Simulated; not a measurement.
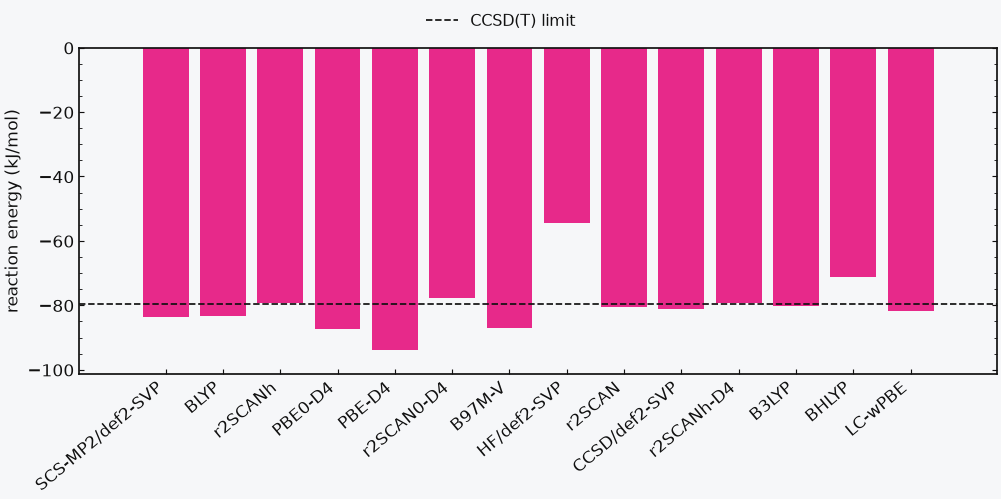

Electronic reaction energy of Si₂H₄F₂ (F[SiH](F)[SiH3]) + CH₃ ([CH3]) [doublet] → Si₂H₃F₂ (F[SiH](F)[SiH2]) [doublet] + CH₄ (C) (SMILES in brackets) at several levels (functionals in def2-TZVPP unless a basis is named), isolated molecules at PBE0-D4 triple-zeta geometries, minima by their frequencies, no zero-point or thermal terms. The line is frozen-core CCSD(T) at the basis limit (MP2 extrapolated from triple and quadruple zeta, plus CCSD(T) less MP2 in a smaller set). No dispersion term is added to BLYP, r2SCANh, r2SCAN, B3LYP, BHLYP and LC-wPBE. The distance of SCS-MP2/def2-SVP, HF/def2-SVP and CCSD/def2-SVP to the limit includes basis error.

Which level comes closest to the line (CCSD(T) limit), and which misses most?

Answer. Closest r2SCANh (−79.4 kJ/mol) and r2SCANh-D4 (−79.3 kJ/mol), against −79.5 kJ/mol; farthest HF/def2-SVP (−54.5 kJ/mol).

Give the values.

Answer.
| level | kJ/mol | less CCSD(T) limit |
| --- | --- | --- |
| SCS-MP2/def2-SVP | −83.7 | −4.3 |
| BLYP | −83.4 | −3.9 |
| r2SCANh | −79.4 | 0.1 |
| PBE0-D4 | −87.4 | −8.0 |
| PBE-D4 | −93.9 | −14.4 |
| r2SCAN0-D4 | −77.8 | 1.6 |
| B97M-V | −87.2 | −7.7 |
| HF/def2-SVP | −54.5 | 25.0 |
| r2SCAN | −80.4 | −0.9 |
| CCSD/def2-SVP | −81.0 | −1.6 |
| r2SCANh-D4 | −79.3 | 0.1 |
| B3LYP | −80.2 | −0.7 |
| BHLYP | −71.3 | 8.2 |
| LC-wPBE | −81.8 | −2.3 |
| CCSD(T) limit | −79.5 | 0.0 |
